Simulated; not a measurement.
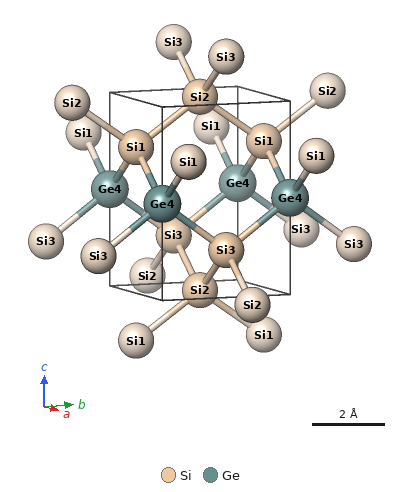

**Figure 1.** The structure as given in the input (ball-and-stick view of the cell of the calculation, seen slightly off an axis; neighbours outside the cell are drawn fainter; atoms are numbered from 1 in the order of the input).

Run report: GeSi3, single-point calculation

GeSi3 (P-4m2, 4 atoms in the cell), computed with DFT, HSE06, plane waves, PAW, no spin polarisation (unnamed code).

The structure was built on a prototype by a generator. The geometry comes from this level: r2SCAN. Figures and captions count atoms from 1; the log counts them from 0 in places.

**The input**
```yaml
crystal:
  lattice:
    - [3.8880966177, 0.0, 0.0]
    - [0.0, 3.8880966177, 0.0]
    - [0.0, 0.0, 5.4836775972]
  atoms:
    - { symbol: Si, position: [0.5, 0.0, 0.754877492] }
    - { symbol: Si, position: [0.5, 0.5, 0.0] }
    - { symbol: Si, position: [0.0, 0.5, 0.245122508] }
    - { symbol: Ge, position: [0.0, 0.0, 0.5] }
kpoints:
  mp_grid: { grid: [4, 4, 4] }
  band_path:
    path:
      - [0.0, 0.0, 0.0]
      - [0.0, 0.5, 0.0]
      - [0.5, 0.5, 0.0]
      - [0.0, 0.0, 0.5]
      - [0.0, 0.5, 0.5]
      - [0.5, 0.5, 0.5]
    npoints: 1
hamiltonian:
  xc: hse06
scf:
  occupations: { method: fixed }
  n_extra_bands: 5
output:
  forces: true
  stress: true
  eigenvalues: true
```

Launch command:
```bash
dft run input.yaml --threads 4 --pin off --max-ram 5529MiB --backend cpu --events-out ev --progress --plain --runs-dir out
```

**What the program printed**
```
Warning: output.stress: scf.convergence.dr2_threshold = 1e-7 eV (the SCF's general default) is looser than the 4e-10 eV advised for a printed stress (1e-10 eV for each atom of the cell: 4). What an SCF threshold leaves in a stress goes as its square root, and in the free energy as the threshold itself, and one threshold admits the most on a small cell: of the crystals measured, under no hybrid functional and no lock of the moments, on runs that ended without the residual-converged pass, on stresses that held no estimate of that error, the worst erred by over 100 MPa in a component at 1e-7 eV an atom and by under 5 at 1e-10. Set scf.convergence.dr2_threshold to 4e-10 eV or tighter. The threshold is an SCF's pass mark: one that does not reach it within its budget of iterations ends unconverged, or closes short of it on a stop that the run arms, and scf.convergence.dr2_threshold's page says what that costs each kind of run
Warning: output.stress: scf.exx.energy_threshold = 1e-6 eV is looser than the 4e-8 eV advised for a stress under a hybrid functional (1e-8 eV for each atom of the cell: 4). Every SCF of the exchange loop can meet its threshold on dr2 while the loop round them stops early: no threshold on dr2 bounds what that leaves in the stress. Set scf.exx.energy_threshold to 4e-8 eV or tighter. The threshold is the loop's pass mark: a loop that does not reach it within its budget of cycles ends unconverged, and scf.exx.energy_threshold's page has the law
scf.n_extra_bands = 5 over 13 filled bands (N_el = 26.0): the run solves 18 bands
Engine: dft, aarch64-unknown-linux-gnu
Pseudopotentials: kind: paw
Pseudopotential: Si, paw, valence charge 4, recommended cutoff 420 eV (normal), Si.paw
Pseudopotential: Ge, paw, valence charge 14, recommended cutoff 420 eV (normal), Ge.paw
Functional definition: HSE06
  parameter a = 0.25
  parameter omega = 0.11/bohr
  exchange = pbe_x - a*pbe_x_sr(omega) + a*exact_x_sr(omega)
  correlation = pbe_c
davidson cushion auto → on  (no smearing: the cushion is to keep the highest requested band from converging to the state above it; pin scf.eigensolver.cushion to override)
Crystal: 4 atoms, lattice volume = 82.898 Å³
Basis set: ecut = 420 eV, 1659 PW (Γ), exchange–correlation on 54×54×80 points (8 copies of the dense FFT grid, shifted against one another)
Bands: 18, of which v1, the nominal top of the filled ones, is band 13 counted from 1 (12 counted from 0)
Symmetry: 8 space group operations
Space group: P-4m2 (ITA 115), of the structure as read, at distance tolerance 4.4e-5 Å
k-points: 18 of 64 (time reversal used)
Non-local potential: Si, projectors of the file, l = 0: 2, l = 1: 2, l = 2: 2
Non-local potential: Ge, projectors of the file, l = 0: 2, l = 1: 2, l = 2: 3, l = 3: 1
PAW form: soft (Blöchl's): semilocal exchange-correlation on the pseudo side does not see the compensation charge
PAW frozen core: Si, regenerated for the run's functional, and the local potential with it (the file was generated under x = pbe(κ = 0.804, μ = 0.2195149727645171), c = pbe(β = 0.06672455060314922))
PAW frozen core: Ge, regenerated for the run's functional, and the local potential with it (the file was generated under x = pbe(κ = 0.804, μ = 0.2195149727645171), c = pbe(β = 0.06672455060314922))
PAW one-centre angular grid: Si, 110 points (default); XC on 64 Gauss nodes
PAW one-centre angular grid: Ge, 590 points (default); XC on 64 Gauss nodes
Initial density: superposition of atomic densities (neutral atoms: chi_scale 0, normalization atom), corrected by the library's trained network
Initial wavefunctions: pseudopotential atomic-orbital guess
Functional: x = pbe(κ = 0.804, μ = 0.2195149727645171), c = pbe(β = 0.06672455060314922), warm-up for x = pbe(κ = 0.804, μ = 0.2195149727645171) + 0.25 (exact − pbe) at short range (hse, ω = 0.20786987370883472 Å⁻¹), c = pbe(β = 0.06672455060314922); HSE06 as pw.x's `hse` composes it (authors' and Libxc's form: `xc: wpbeh`)
SCF iter   1: F=—  HF=-6202.197103 eV  |F-HF|=—  |Δ(HF+E_count)|=         —  Δρ=1.33e-3  dr2=1.08e-3  ethr=1.77e-3  ⟨swp⟩=9.8  Hψ=1677  notcnv=0
preconditioner: auto → none  [insulator: Δε(μ)=0.375 eV  Ē_g=8.422 eV  n_scr=14 (ndim 8)  ℏωp=16.3 eV  f_vac=0.000]
SCF iter   2: F=—  HF=-6202.197914 eV  |F-HF|=—  |Δ(HF+E_count)|=   8.12e-4  Δρ=6.35e-4  dr2=2.45e-4  ethr=4.17e-6  ⟨swp⟩=5.5  Hψ=1219  notcnv=0  defer=3
SCF iter   3: F=—  HF=-6202.198004 eV  |F-HF|=—  |Δ(HF+E_count)|=   8.93e-5  Δρ=1.56e-4  dr2=6.61e-5  ethr=9.43e-7  ⟨swp⟩=3.2  Hψ=858  notcnv=0  defer=2
iter 4 solved again at ethr=9.99e-9 eV; its pass at ethr=2.54e-7 eV (dr2=2.60e-6 eV) is discarded
SCF iter   4: F=-6202.197986 eV  HF=-6202.197987 eV  |F-HF|=1.54e-6  |Δ(HF+E_count)|=   1.64e-5  Δρ=4.21e-5  dr2=2.67e-6  ethr=9.99e-9  ⟨swp⟩=3.6  Hψ=1673  notcnv=0  defer=3
SCF 1 stopped early in 4 iterations: F = -6202.197986 eV  dr2 = 2.67e-6
  greatest PAW one-centre occupation: 0.998 electrons in one spin orbital (limit 2), on the Ge atom at site 3 (counted from 0), in its partial waves of l = 2
Initial density: handed on by an earlier stage of this run
Initial wavefunctions: those handed on with the density
Functional: x = pbe(κ = 0.804, μ = 0.2195149727645171) + 0.25 (exact − pbe) at short range (hse, ω = 0.20786987370883472 Å⁻¹), c = pbe(β = 0.06672455060314922); HSE06 as pw.x's `hse` composes it (authors' and Libxc's form: `xc: wpbeh`)
Exchange kernel: α = 0.2500, screened, ω = 0.2079 Å⁻¹, Wigner–Seitz truncation, v(0) = 1036.7445 eV·Å³, q-mesh 4×4×4, nearest image of the exchange supercell L = 15.55 Å, pair-density grid 18×18×24, without the augmentation charges, whose exchange is taken in its separable form by FFT convolution over the k-point mesh (sized by the pseudopotential files, 25×25×40 at the most), smooth part of the exact exchange by density-matrix convolution
Frozen-core exchange: fock
SCF iter   1: F=—  HF=-6204.573578 eV  |F-HF|=—  |Δ(HF+E_count)|=         —  Δρ=6.81e-3  dr2=1.70e-2  ethr=1.03e-7  ⟨swp⟩=8.8  Hψ=2091  notcnv=0
preconditioner: auto → none  [insulator: Δε(μ)=0.897 eV  Ē_g=9.684 eV  n_scr=14 (ndim 8)  ℏωp=16.3 eV  f_vac=0.000]
SCF iter   2: F=—  HF=-6204.562134 eV  |F-HF|=—  |Δ(HF+E_count)|=   1.14e-2  Δρ=2.12e-3  dr2=3.83e-3  ethr=1.03e-7  ⟨swp⟩=5.7  Hψ=1542  notcnv=0  defer=2
SCF iter   3: F=—  HF=-6204.561465 eV  |F-HF|=—  |Δ(HF+E_count)|=   6.68e-4  Δρ=1.07e-3  dr2=1.22e-3  ethr=1.03e-7  ⟨swp⟩=5.1  Hψ=1398  notcnv=0
SCF iter   4: F=—  HF=-6204.570210 eV  |F-HF|=—  |Δ(HF+E_count)|=   8.74e-3  Δρ=8.85e-4  dr2=3.33e-4  ethr=1.03e-7  ⟨swp⟩=5.3  Hψ=1491  notcnv=0
SCF iter   5: F=—  HF=-6204.570081 eV  |F-HF|=—  |Δ(HF+E_count)|=   1.29e-4  Δρ=7.70e-5  dr2=2.63e-5  ethr=1.03e-7  ⟨swp⟩=3.9  Hψ=1117  notcnv=0
SCF iter   6: F=—  HF=-6204.570276 eV  |F-HF|=—  |Δ(HF+E_count)|=   1.96e-4  Δρ=1.18e-4  dr2=1.17e-5  ethr=1.76e-8  ⟨swp⟩=4.9  Hψ=1295  notcnv=0
SCF iter   7: F=-6204.570273 eV  HF=-6204.570273 eV  |F-HF|=7.95e-8  |Δ(HF+E_count)|=   3.93e-6  Δρ=5.29e-6  dr2=4.69e-7  ethr=1.76e-8  ⟨swp⟩=3.2  Hψ=923  notcnv=0
SCF 2 stopped early in 7 iterations: F = -6204.570273 eV  dr2 = 4.69e-7
  Residual-converged pass: ⟨swp⟩=3.7  Hψ=883  notcnv=0  max |occ|·‖R‖ = 6.6e-6 eV (tolerance 6.7e-6 eV)  dr2=4.69e-7  dr2_onsite=1.17e-8  max |Δocc| = 0.0e0
hybrid outer 1: dexx = +1.045e-2 eV, tail = 2.17e-5 eV
Exchange kernel: α = 0.2500, screened, ω = 0.2079 Å⁻¹, Wigner–Seitz truncation, v(0) = 1036.7445 eV·Å³, q-mesh 4×4×4, nearest image of the exchange supercell L = 15.55 Å, pair-density grid 18×18×24, without the augmentation charges, whose exchange is taken in its separable form by FFT convolution over the k-point mesh (sized by the pseudopotential files, 25×25×40 at the most), smooth part of the exact exchange by density-matrix convolution
Frozen-core exchange: fock
SCF iter   1: F=—  HF=-6204.570389 eV  |F-HF|=—  |Δ(HF+E_count)|=         —  Δρ=4.06e-5  dr2=6.05e-7  ethr=4.16e-7  ⟨swp⟩=2.8  Hψ=743  notcnv=0
preconditioner: auto → none  [insulator: Δε(μ)=0.950 eV  Ē_g=9.697 eV  n_scr=14 (ndim 8)  ℏωp=16.3 eV  f_vac=0.000]
SCF iter   2: F=—  HF=-6204.570389 eV  |F-HF|=—  |Δ(HF+E_count)|=   3.23e-7  Δρ=7.06e-6  dr2=7.21e-8  ethr=2.12e-9  ⟨swp⟩=4.2  Hψ=1222  notcnv=0
SCF iter   3: F=—  HF=-6204.570390 eV  |F-HF|=—  |Δ(HF+E_count)|=   3.22e-7  Δρ=5.65e-6  dr2=2.77e-8  ethr=8.90e-11  ⟨swp⟩=5.1  Hψ=1185  notcnv=0  defer=2
SCF iter   4: F=—  HF=-6204.570390 eV  |F-HF|=—  |Δ(HF+E_count)|=   6.63e-9  Δρ=1.25e-6  dr2=1.78e-9  ethr=8.90e-11  ⟨swp⟩=3.0  Hψ=829  notcnv=0
SCF iter   5: F=-6204.570390 eV  HF=-6204.570390 eV  |F-HF|=2.66e-9  |Δ(HF+E_count)|=   1.08e-8  Δρ=1.03e-6  dr2=5.17e-10  ethr=2.93e-12  ⟨swp⟩=5.2  Hψ=1218  notcnv=0  defer=2
SCF 3 converged in 5 iterations: F = -6204.570390 eV  dr2 = 5.17e-10
  Residual-converged pass: ⟨swp⟩=2.3  Hψ=630  notcnv=0  max |occ|·‖R‖ = 5.9e-7 eV (tolerance 6.3e-7 eV)  dr2=5.15e-10  dr2_onsite=2.86e-9  max |Δocc| = 0.0e0
```

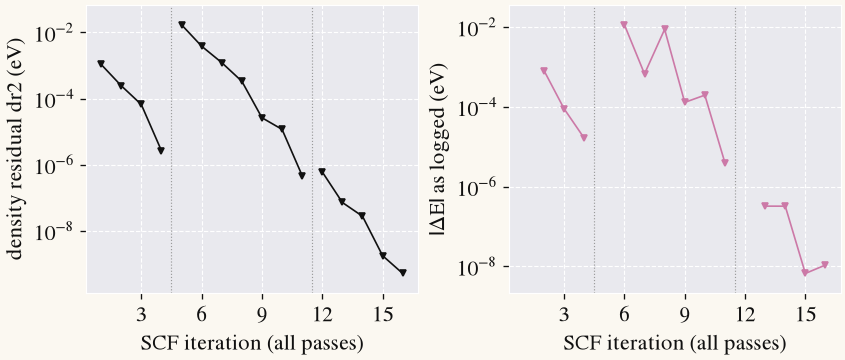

**Figure 2.** Convergence of the self-consistent field: density residual dr2 and size of the energy change against the SCF iteration. The run starts with a semilocal functional; after that each stretch between dotted lines is one SCF of the hybrid functional between two exact rebuilds of the exchange operator by the outer loop. Early passes are stopped at a loose threshold. The passes take 4, 7 and 5 iterations.

```
hybrid outer 2: dexx = +4.644e-7 eV, tail = 1.76e-8 eV, Δε = 1.91e-3 eV (about 7.13e-5 eV left of the loop's levels), ΔF = 1.30e-3 eV/Å (tail 4.28e-4)
the search or the solves at the SCF's close seem to have found levels that the self-consistency loop had missed (the run counts 2). By its estimate they hold under 1e-12 electrons; where the run keeps them, the occupations were computed again with them
NSCF: frozen V_eff on 6 k-points
hybrid SCF converged: 2 outer / 12 inner (+4 warm-up), last move |dexx| = 4.64e-7 eV, tail = 1.76e-8 eV
Stability not checked: this state was not tested for a lower state beside it, because the functional holds exact exchange (a hybrid, or Hartree-Fock), whose exchange loop this test does not read (fock_operator; see scf.lower_state_search)
Free energy (F): -6204.570390 eV
Frozen-core exchange: fock
Harris-Foulkes:  -6204.570390 eV  (|F-HF|=2.66e-9)
Internal energy: -6204.570390 eV  (E = F + TS)
E sigma→0 (E₀):  -6204.570390 eV
Fermi energy:    6.507694 eV
--- Per-component energies (eV) ---
  E_band       = -194.592211
  E_kinetic    = 232.095397
  E_local      = -2975.298496  (includes V_loc(G=0)·N_el)
  E_nonlocal   = 495.884653
  E_hartree    = 1315.457547
  E_xc         = -195.799820
  E_vxc        = -166.485318  (∫ρ·V_xc dr)
  E_exx        = -71.287210  (= α·E_x^exact, valence–valence)
  E_paw        = -3535.212638  (= ΣΔE_a)
  E_vpaw       = -269.128338  (= ΣTr[D̂ρ^β])
  E_aug_tail   = 0.000315  (compensation charges beyond the density's cutoff)
  E_ewald      = -1469.867415
  E_core_change = -0.542723  (= ΣΔE_core)
  E_smearing   = -0.000000  (= −TS)
  E_closure    = -0.000000  (closes the sum)
  Σ components = -6204.570390   (vs F -6204.570390, Δ=9.09e-13)
--- Forces (eV/Å), atoms counted from 1 ---
  atom   1  Si    -0.00000000     0.00000000     0.03970064
  atom   2  Si     0.00000000     0.00000000     0.00000000
  atom   3  Si    -0.00000000     0.00000000    -0.03970064
  atom   4  Ge     0.00000000     0.00000000     0.00000000
  max |Σ_I F_I| component: 4.16e-17 eV/Å
--- Stress (GPa, compression-positive) ---
        0.520746       0.000000      -0.000000
        0.000000       0.520746       0.000000
       -0.000000       0.000000      -0.533042
  P = ⅓ Tr σ = 0.1695 GPa (1.695 kbar)
--- Band table (eV; the first three rows and the last of 18) ---
  k-point 0: bands = ["-20.7628", "-20.7590", "-20.7590", "-20.7369", "-20.7255", "-6.9612", "-2.5905", "-2.1903", "3.2794", "3.2794", "6.5046", "6.5046", "6.5077", "7.7295", "7.8846", "9.7836", "9.7836", "9.8523"]
  k-point 1: bands = ["-20.7628", "-20.7591", "-20.7591", "-20.7368", "-20.7255", "-6.6674", "-4.3249", "-0.0808", "3.5604", "3.5604", "4.9491", "5.6351", "5.6351", "7.6516", "8.6481", "9.2822", "11.0027", "11.0027"]
  k-point 2: bands = ["-20.7628", "-20.7591", "-20.7591", "-20.7368", "-20.7255", "-5.9335", "-5.6110", "2.2042", "2.6728", "4.2543", "4.2543", "4.5380", "4.5380", "8.0386", "8.3448", "10.3473", "10.4622", "13.0713"]
  k-point 17: bands = ["-20.7626", "-20.7626", "-20.7469", "-20.7320", "-20.7302", "-2.8086", "-2.1224", "-2.0260", "-2.0260", "2.2976", "2.2976", "2.3048", "2.3649", "11.4889", "11.6672", "11.6672", "11.7843", "12.1771"]
```

**File bands.tsv**
```
# k_distance	band_0	band_1	band_2	band_3	band_4	band_5	band_6	band_7	band_8	band_9	band_10	band_11	band_12	band_13	band_14	band_15	band_16	band_17
# fermi_ev = 6.507694
# lock_threshold_ev = 1e-6
# [0, 0, 0] at k_distance = 0.000000
# [0, 0.5, 0] at k_distance = 0.808003
# [0.5, 0.5, 0] at k_distance = 1.616005
# [0, 0, 0.5] at k_distance = 2.894266
# [0, 0.5, 0.5] at k_distance = 3.702269
# [0.5, 0.5, 0.5] at k_distance = 4.510271
# levels_relative_to = fermi_ev
# free_energy_ev = -6204.570390
# largest_residual_norms_ev = 2.347e-4 2.576e-4 3.871e-4 3.146e-4 2.841e-4 2.327e-4 2.846e-4 3.318e-4 5.715e-4 5.953e-4 7.677e-4 7.264e-4 6.831e-4 7.564e-4 9.415e-4 1.199e-3 1.201e-3 8.999e-4
0.000000	-27.270479	-27.266738	-27.266738	-27.244617	-27.233179	-13.468917	-9.098173	-8.698043	-3.228335	-3.228335	-0.003088	-0.003088	0.000000	1.221848	1.376892	3.275909	3.275909	3.344586
0.808003	-27.270554	-27.266524	-27.263391	-27.241419	-27.235348	-11.436429	-11.054320	-6.445781	-6.067284	-4.105205	-4.047178	-1.672377	-1.364960	2.900186	3.274421	5.566584	5.748367	5.894872
1.616005	-27.270267	-27.270267	-27.254621	-27.239884	-27.237908	-9.458717	-8.779917	-8.719537	-8.719537	-3.242913	-3.169369	-3.169369	-3.101553	0.949789	1.380726	1.380726	1.528821	11.026128
2.894266	-27.270479	-27.266772	-27.266772	-27.244464	-27.233188	-12.441190	-12.118662	-4.303497	-3.834875	-2.253404	-2.253404	-1.969674	-1.969674	1.530901	1.837067	3.839593	3.954548	6.563606
3.702269	-27.270639	-27.266547	-27.263393	-27.241275	-27.235340	-11.154539	-10.748304	-7.955610	-7.679041	-1.573692	-1.366580	-1.313731	-1.209866	1.672055	2.100642	4.012014	4.104657	4.260224
4.510271	-27.270326	-27.270326	-27.254608	-27.239736	-27.237894	-9.316329	-8.630140	-8.533667	-8.533667	-4.210140	-4.210140	-4.202885	-4.142789	4.981162	5.159490	5.159490	5.276617	5.669443
```

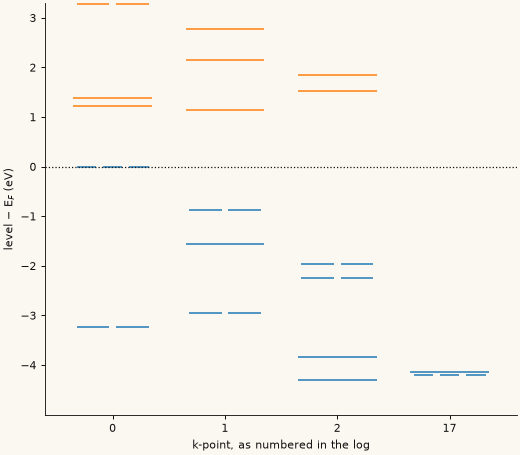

**Figure 3.** Kohn–Sham levels near the Fermi level (dotted) at the few k-points that the log prints; levels within 0.02 eV of each other stand side by side. Among these points the highest filled and lowest empty levels are 1.14 eV apart; the gap on the full mesh, 0.95 eV, has an edge at a point that isn't printed.

**Key numbers**

| quantity | value |
| --- | --- |
| outcome | converged |
| space group (tolerance 0.01 Å) | P-4m2 (115) |
| electrons treated | 26 |
| free energy | −6204.5704 eV |
| Fermi energy | 6.508 eV |
| gap on the k-point mesh | 0.95 eV |
| pressure | 0.17 GPa |
| largest force (length of the vector) | 0.040 eV/Å |
| hardware | 4 threads of Arm Neoverse V1, 24 GiB of memory available, shared host |
| wall time | 29 s (CPU time 1.8 min) |
| peak memory | 1.3 GiB |

**Notes**

Warnings of the run: the exchange loop's threshold is looser than advised for the stress; the SCF threshold is looser than advised for the printed stress.
